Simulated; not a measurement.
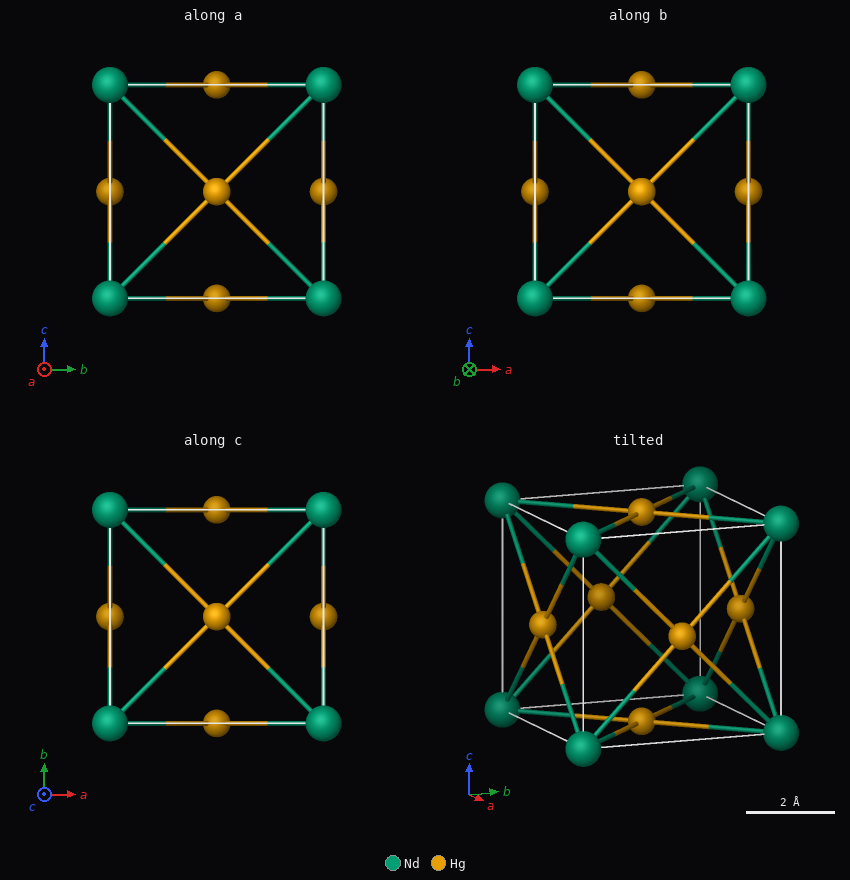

Shown here is a ball-and-stick view of the crystal, taken along the a axis, along the b axis, along the c axis and slightly off an axis. Lines trace the edges of the conventional unit cell.

Lattice parameters: a = 4.8675 Å, b = 4.8675 Å, c = 4.8675 Å, α = 90.000°, β = 90.000°, γ = 90.000°.

### Express the structure as a CIF in P1 with every atom of the cell.

```cif
data_structure
_symmetry_space_group_name_H-M 'P 1'
_symmetry_Int_Tables_number 1
_cell_length_a 4.8675
_cell_length_b 4.8675
_cell_length_c 4.8675
_cell_angle_alpha 90.000
_cell_angle_beta 90.000
_cell_angle_gamma 90.000
_cell_volume 115.32
loop_
_atom_site_label
_atom_site_type_symbol
_atom_site_fract_x
_atom_site_fract_y
_atom_site_fract_z
_atom_site_occupancy
Nd1 Nd 0.0000 0.0000 0.0000 1
Hg1 Hg 0.0000 0.5000 0.5000 1
Hg2 Hg 0.5000 0.5000 0.0000 1
Hg3 Hg 0.5000 0.0000 0.5000 1
```

Its origin is a structure type filled with these elements by a generator (whether the compound takes this form wasn't checked). Earlier steps of the study, as a rule a relaxation of our own, may have changed the cell and positions, so they can lie some per cent off the listed ones. A calculation with the program used it as input.

The PBE+U single point behind this (4 atoms in its input) needed 13 s of wall time on 2 threads of Arm Neoverse V2, with a peak memory of 0.48 GiB. Launch command: `dft run input.yaml --threads 2 --pin off --max-ram 2662MiB --backend cpu --events-out ev --progress --plain --runs-dir out`. The host was shared, so the time is rough. The program was a development build.
